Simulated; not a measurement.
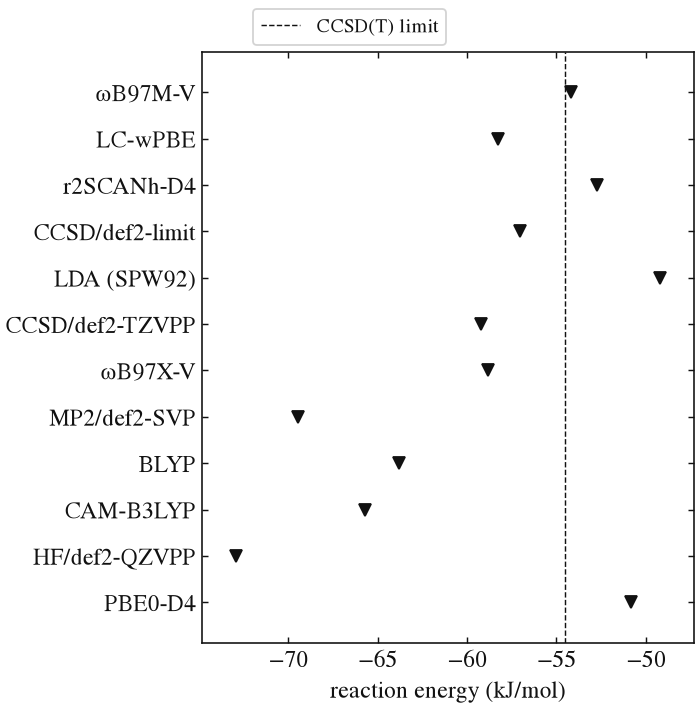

Electronic reaction energy of CH₅GaS (S[CH2][GaH2]) + CH₅N (CN) → CH₆GaN (C[NH][GaH2]) + CH₄S (CS) (SMILES in brackets) at several levels (functionals in def2-TZVPP unless a basis is named), isolated molecules at PBE0-D4 triple-zeta geometries, minima by their frequencies, no zero-point or thermal terms. The line is frozen-core CCSD(T) at the basis limit (MP2 extrapolated from triple and quadruple zeta, plus CCSD(T) less MP2 in a smaller set). No dispersion term is added to LC-wPBE, BLYP and CAM-B3LYP. The distance of CCSD/def2-TZVPP and MP2/def2-SVP to the limit includes basis error.

Q: What range do the values span, the line included?

A: From −72.9 kJ/mol (HF/def2-QZVPP) to −49.2 kJ/mol (LDA (SPW92)).

Q: Give the values.

A:
```tsv
level	kJ/mol	less CCSD(T) limit
ωB97M-V	−54.2	0.3
LC-wPBE	−58.3	−3.7
r2SCANh-D4	−52.8	1.8
CCSD/def2-limit	−57.1	−2.6
LDA (SPW92)	−49.2	5.3
CCSD/def2-TZVPP	−59.2	−4.7
ωB97X-V	−58.8	−4.3
MP2/def2-SVP	−69.4	−14.9
BLYP	−63.8	−9.3
CAM-B3LYP	−65.7	−11.2
HF/def2-QZVPP	−72.9	−18.4
PBE0-D4	−50.8	3.7
CCSD(T) limit	−54.5	0.0
```

Caveats: no scalar relativity up to krypton; outer-core shells are correlated without core-valence functions, which makes the correlated values less sure.
